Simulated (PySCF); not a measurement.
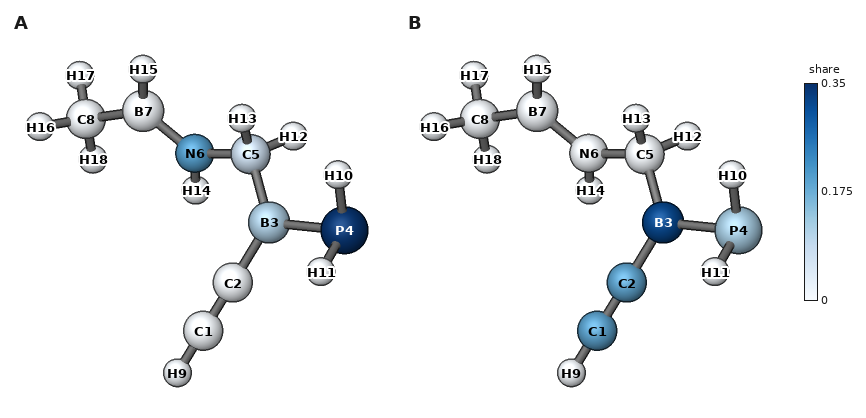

Each panel colours the atoms by their Löwdin share in one orbital (up to four of the largest shares; other atoms are shown as zero). The computed structure is the end point of a GFN2-xTB optimisation. No frequency run is at hand to confirm it as a minimum. Method: CAM-B3LYP/def2-SVPD (PySCF 2.14.0).

### The panels show the HOMO, LUMO, in some order. Which is which?

A: HOMO, −8.52 eV; P4 0.34, N6 0.20, B3 0.11, C5 0.07
B: LUMO, −1.08 eV; B3 0.32, C1 0.19, C2 0.19, P4 0.12

The geometry is semi-empirical. Around B, P such bond lengths and angles can be off by a tenth of an ångström or more and by several degrees, and values that hang on the shape move with them.

Time and hardware: the TDDFT CAM-B3LYP/def2-SVPD run behind this (18 atoms in its input) took 65 s on one thread of Arm Neoverse V1, with a peak memory of 1.2 GiB. The host was shared with other jobs, which can slow a run.
